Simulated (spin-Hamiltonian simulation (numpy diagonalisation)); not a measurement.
# A boron centre at 9.3 and 34 GHz

Powder spectra of a spin-1/2 centre with a boron nucleus, simulated with one spin Hamiltonian at two microwave frequencies and drawn against g in place of the field. Parameters: spin S = 1/2; g = 2.0028; A⊥(¹¹B) = 166 MHz and A∥(¹¹B) = 231 MHz; one neighbouring N atom with an isotropic coupling of 15.6 MHz and a dipolar one of 0.480 MHz to ¹⁴N. The lines are 1.5 mT wide (peak to peak).

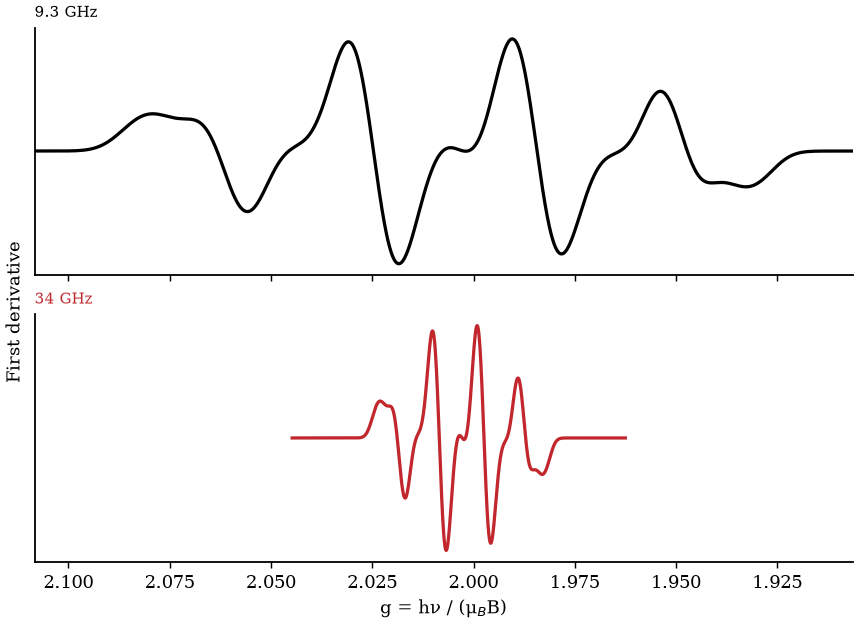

The hyperfine splitting by ¹¹B is about the same in field at each frequency, so on the g scale it shrinks as the frequency grows. A fifth of natural boron is ¹⁰B, whose spin of 3 adds seven lines of its own. The ¹⁴N neighbour couples by only 0.56 mT a step, under the line width of 1.5 mT, so it broadens the lines without splitting them.
